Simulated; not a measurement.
# honeycomb PAs bilayer, like faces together: gap against applied field, fitted and tested on a withheld row

System: honeycomb PAs bilayer, like faces together, 2 As and 2 P in the cell. Cell as run: a = 3.447, b = 3.447, c = 23.212 Å, angles 90.0, 90.0, 120.0°, 4 atoms. From the study “Honeycomb PAs bilayer (like faces together) in a perpendicular field”.

Method: plane-wave DFT, PBE-D3(BJ), built-in PAW; response to a field along the normal, atoms held. The program's warnings: xc potential rough in thin density. Semilocal functionals give gaps that are too small, and excitons are not included. The field series itself is without spin-orbit coupling.

The smaller of the gaps on the path and on the k-mesh, counted as 0 under 0.03 eV.

Results; the value marked ? is withheld:

```
applied field (V/Å)  gap (eV)
               -0.2    0.2898
               -0.1    0.2854
                  0    0.2807
                0.1    0.2755
                0.2         ?
               0.35    0.2598
```

**Question.** Choose a law, fit it, and give the withheld gap (applied field = 0.2 V/Å).

**Law.** A field shifts band edges to first order where they sit on different layers and to second order through mixing, so the gap is fitted as a parabola in the field. In symbols, E_g = c0 + c1 F + c2 F², with gap in eV.

**Fit.** Least squares on 5 rows gives c0 = 0.280725, c1 = -0.050408 and c2 = -0.026643.

```
applied field (V/Å)  computed      fit  computed − fit
               -0.2    0.2898  0.28974         0.00006
               -0.1    0.2854  0.28550        -0.00010
                  0    0.2807  0.28073        -0.00002
                0.1    0.2755  0.27542         0.00008
               0.35    0.2598  0.25982        -0.00002
```

The linear term is -0.0504 eV per V/Å and the quadratic one -0.0266 eV per (V/Å)².

**Prediction.** At applied field = 0.2 V/Å the law predicts 0.26958 eV. The computed value is 0.2694 eV, 0.00018 below the prediction (0.1 % of it). The row lies between fitted rows, so this is an interpolation. The miss is 2.7 times the rms residual of the fit, 0.00006.

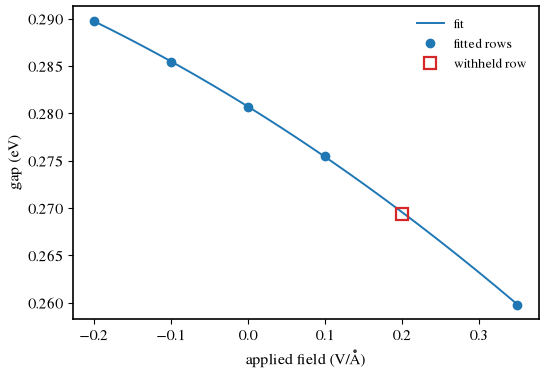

The rows, the fitted law and the withheld row.

Wall times in the study that this comes from, which may hold more runs than are used here (PBE-D3(BJ), AsP, 4 atoms, k-mesh 18×18×1, cutoff 420 eV), all on 4 threads of Intel Xeon Platinum 8375C at 2.90GHz (Ice Lake), shared host:

| run | runs | wall time |
| --- | --- | --- |
| SCF, bands and DOS | 2 | 15 to 16 s each |
| SCF and bands | 4 | 6.4 to 6.6 s each |

[Logs are printed without paths, hosts, clocks, repeated set-up lines and the standing remarks that a program may print on its own settings, such as how far it seeks lower states.]

[Hosts, paths, dates, database ids (printed as entryN), source tags and the programs' standing remarks are cut or masked in the printed files.]

[Maps of the electrostatic potential energy from the program leave out the sawtooth potential of an applied field or a dipole correction, so their vacuum need not be flat; planar profiles and work functions include it.]
